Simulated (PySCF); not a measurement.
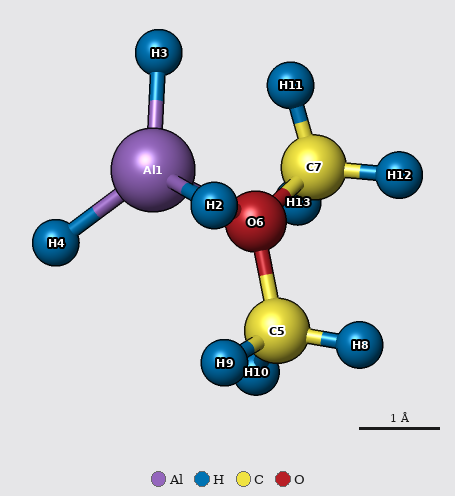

The input geometry (ball-and-stick view, seen at a tilt; atoms are numbered from 1 in the order of the input). Sticks mark near contacts.

Geometry relaxation of C$_{2}$H$_{9}$AlO

- system: C$_{2}$H$_{9}$AlO
- method: PBE0-D3(BJ)/def2-SVPD geometry optimisation, gas phase (PySCF 2.14.0)

**The input**
```
{"job": {"xc": "PBE0", "basis": "def2-SVPD", "d3": "d3bj", "grid": 2, "kind": "geom", "shake": 0.01}, "charge": 0, "multiplicity": 1, "parts": [{"atoms": "0-3", "charge": 0, "multiplicity": 1}, {"atoms": "4-12", "charge": 0, "multiplicity": 1}]}
Al    -0.147137     0.560826    -0.651086
H     -1.438791    -0.356887    -0.567152
H      1.010322     0.175115    -1.601321
H      0.144324     1.497254     0.601805
C     -2.021429     2.541674    -1.314069
O     -0.875675     1.907620    -1.809131
C     -0.457009     2.350524    -3.079478
H     -2.863428     2.382246    -1.961392
H     -2.210703     2.112973    -0.304414
H     -1.846877     3.620016    -1.184776
H      0.407501     1.769231    -3.333559
H     -1.248550     2.183476    -3.812573
H     -0.242175     3.426684    -3.062411
```

The first line tells a small driver script what to run in PySCF; the rest is the geometry in Å.

Run on 1 CPU thread, shared host.

Command:
```bash
OMP_NUM_THREADS=1 python <driver script> task.json out
```

**What the program printed**
```
step   0  E = -398.77166715  max force = 0.028720
step   1  E = -398.77672431  max force = 0.003053
step   2  E = -398.77683133  max force = 0.001254
step   3  E = -398.77685318  max force = 0.000610
step   4  E = -398.77685614  max force = 0.000282
optimisation converged
```

**Trajectory as extended XYZ (Å, eV, eV/Å), 5 frames, from step=0 to step=4**
```
13
Properties=species:S:1:pos:R:3:forces:R:3 step=0 energy=-10851.12977
Al   -0.1471    0.5608   -0.6511   -0.1268  -0.0656   0.3936
H    -1.4388   -0.3569   -0.5672   -0.1312  -0.2561   0.1156
H     1.0103    0.1751   -1.6013    0.6989  -0.3564  -0.3854
H     0.1443    1.4972    0.6018    0.0855  -0.0052   0.2472
C    -2.0214    2.5417   -1.3141    0.1041   0.3658   1.4768
O    -0.8757    1.9076   -1.8091   -0.1586   0.4215  -0.3920
C    -0.4570    2.3505   -3.0795   -0.4109   0.3050   0.0422
H    -2.8634    2.3822   -1.9614   -0.7151  -0.2319  -0.5471
H    -2.2107    2.1130   -0.3044   -0.0898   0.1819  -0.5402
H    -1.8469    3.6200   -1.1848    0.0823   0.0518  -0.0991
H     0.4075    1.7692   -3.3336    0.7230  -0.3056  -0.2543
H    -1.2486    2.1835   -3.8126   -0.2473  -0.1612  -0.1881
H    -0.2422    3.4267   -3.0624    0.1858   0.0561   0.1307
13
Properties=species:S:1:pos:R:3:forces:R:3 step=1 energy=-10851.26738
Al   -0.0879    0.5133   -0.6473   -0.1258   0.0830  -0.0137
H    -1.3461   -0.4723   -0.5231    0.0053  -0.0280   0.0109
H     1.1050    0.1037   -1.6354    0.0037   0.0244  -0.0142
H     0.2442    1.3980    0.6467    0.0322  -0.0113   0.0237
C    -2.0961    2.6277   -1.3302    0.1570   0.0200  -0.0660
O    -0.9350    1.9446   -1.7806   -0.0071  -0.0310   0.0700
C    -0.4662    2.3434   -3.0565   -0.1293   0.0352  -0.0184
H    -2.9281    2.4524   -2.0271   -0.0170  -0.0134  -0.0062
H    -2.3468    2.2387   -0.3410   -0.0305  -0.0954   0.0786
H    -1.8883    3.7046   -1.2495    0.0113   0.0213  -0.0436
H     0.4171    1.7394   -3.2816    0.0490   0.0098   0.0072
H    -1.2465    2.1635   -3.8102   -0.0168  -0.0271  -0.0377
H    -0.2149    3.4138   -3.0437    0.0680   0.0123   0.0093
13
Properties=species:S:1:pos:R:3:forces:R:3 step=2 energy=-10851.27029
Al   -0.0984    0.5196   -0.6444   -0.0645   0.0454  -0.0190
H    -1.3516   -0.4736   -0.5168    0.0058  -0.0035   0.0057
H     1.0929    0.1149   -1.6371    0.0082   0.0119  -0.0069
H     0.2432    1.3969    0.6540    0.0113  -0.0095   0.0019
C    -2.0917    2.6250   -1.3285    0.0403   0.0105   0.0091
O    -0.9341    1.9460   -1.7842    0.0561  -0.0585   0.0105
C    -0.4672    2.3453   -3.0615   -0.0413   0.0125  -0.0136
H    -2.9261    2.4471   -2.0225   -0.0177   0.0021   0.0072
H    -2.3377    2.2254   -0.3384   -0.0164  -0.0001  -0.0154
H    -1.8853    3.7030   -1.2504   -0.0110  -0.0020  -0.0076
H     0.4187    1.7422   -3.2829    0.0131   0.0059   0.0007
H    -1.2450    2.1644   -3.8193    0.0009  -0.0093   0.0175
H    -0.2072    3.4146   -3.0476    0.0152  -0.0055   0.0101
13
Properties=species:S:1:pos:R:3:forces:R:3 step=3 energy=-10851.27089
Al   -0.1023    0.5210   -0.6446   -0.0243   0.0247  -0.0137
H    -1.3524   -0.4758   -0.5139    0.0040  -0.0003   0.0000
H     1.0889    0.1254   -1.6421    0.0035  -0.0005   0.0002
H     0.2456    1.3915    0.6568    0.0032  -0.0042  -0.0004
C    -2.0897    2.6255   -1.3298   -0.0125   0.0024   0.0158
O    -0.9330    1.9444   -1.7835    0.0228  -0.0313   0.0181
C    -0.4671    2.3440   -3.0608    0.0074   0.0027  -0.0168
H    -2.9255    2.4480   -2.0229   -0.0001  -0.0002  -0.0004
H    -2.3400    2.2263   -0.3404    0.0007   0.0104  -0.0121
H    -1.8840    3.7038   -1.2541   -0.0007  -0.0044   0.0021
H     0.4199    1.7419   -3.2823   -0.0046   0.0012   0.0000
H    -1.2461    2.1622   -3.8169    0.0055   0.0031   0.0074
H    -0.2039    3.4126   -3.0448   -0.0049  -0.0035  -0.0001
13
Properties=species:S:1:pos:R:3:forces:R:3 step=4 energy=-10851.27097
Al   -0.1041    0.5220   -0.6448   -0.0061   0.0090  -0.0105
H    -1.3523   -0.4768   -0.5145   -0.0008   0.0004  -0.0001
H     1.0877    0.1272   -1.6425    0.0019  -0.0006   0.0014
H     0.2458    1.3893    0.6580    0.0001  -0.0003  -0.0002
C    -2.0893    2.6260   -1.3300   -0.0145   0.0037  -0.0007
O    -0.9326    1.9439   -1.7830    0.0099  -0.0144   0.0121
C    -0.4666    2.3435   -3.0605    0.0101   0.0007  -0.0065
H    -2.9249    2.4485   -2.0234    0.0031   0.0000  -0.0004
H    -2.3411    2.2281   -0.3408    0.0035   0.0021   0.0003
H    -1.8831    3.7041   -1.2550    0.0014  -0.0005   0.0022
H     0.4202    1.7414   -3.2824   -0.0038  -0.0015   0.0017
H    -1.2458    2.1618   -3.8161   -0.0001   0.0017   0.0007
H    -0.2034    3.4119   -3.0444   -0.0046  -0.0002   0.0000
```

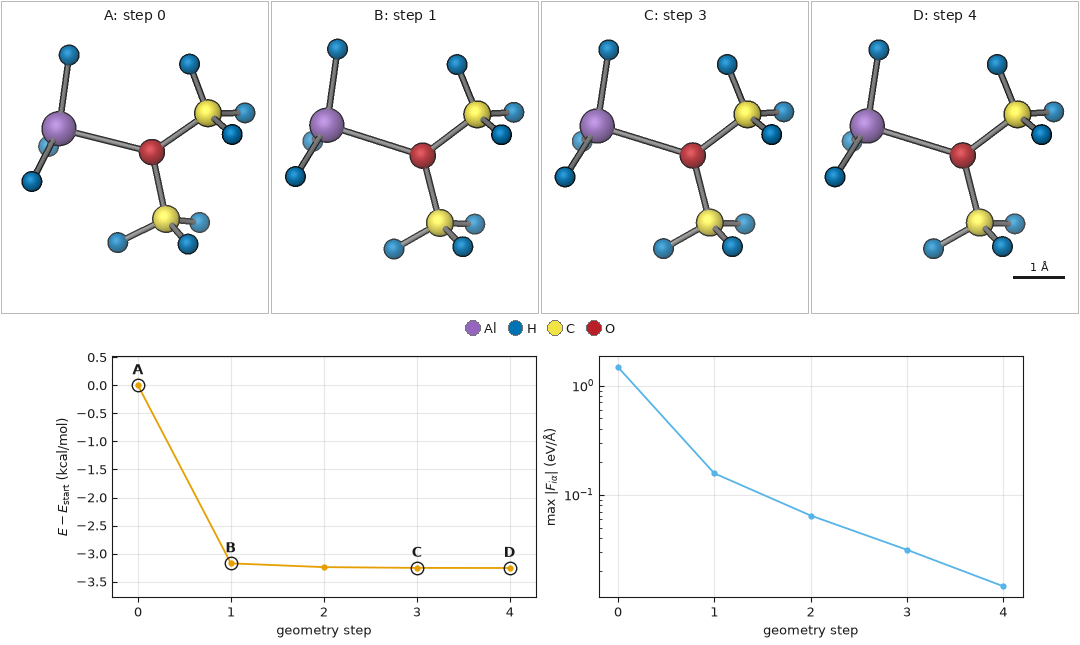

Frames of the relaxation (ball-and-stick view, seen at a tilt) above the curves, on which the letters mark them (steps are counted from 0).

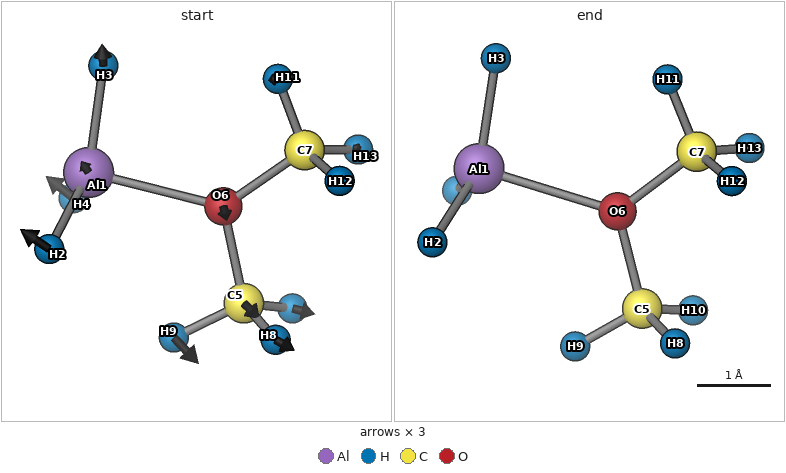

Before (left) and after (right) the relaxation, at one scale (ball-and-stick view, seen at a tilt). The black arrows give the displacements, magnified 3 times. Over 4 geometry steps the energy falls by 3.26 kcal/mol. Largest force component: 1.5 eV/Å at the start, 0.015 eV/Å at the end. The largest moves after the best rigid fit, 0.17 Å, are those of H2, H4 and H9. Largest moves by element: H 0.17 Å, C 0.11 Å, O 0.07 Å, Al 0.06 Å. Distances before and after: Al1–O6 1.920 → 2.001 Å, Al1–H3 1.546 → 1.604 Å, C5–H8 1.074 → 1.100 Å, C7–H11 1.072 → 1.095 Å. Among the angles that change: Al1–O6–C7 130.7° → 125.2°, Al1–O6–C5 114.5° → 119.9°, H9–C5–H10 107.3° → 109.7°. (Atoms are counted from 1 in the order of the input.)

**Summary**

```json
{"quantity": "outcome", "value": "converged"}
{"quantity": "total energy", "value": "−398.776856 hartree"}
{"quantity": "dipole moment", "value": "5.22 D"}
{"quantity": "point group", "value": "Cs"}
{"quantity": "wall time", "value": "30 s"}
{"quantity": "peak memory", "value": "0.77 GiB"}
```

Hardware used: one thread of Intel Xeon 6975P-C. The machine was shared with other jobs.
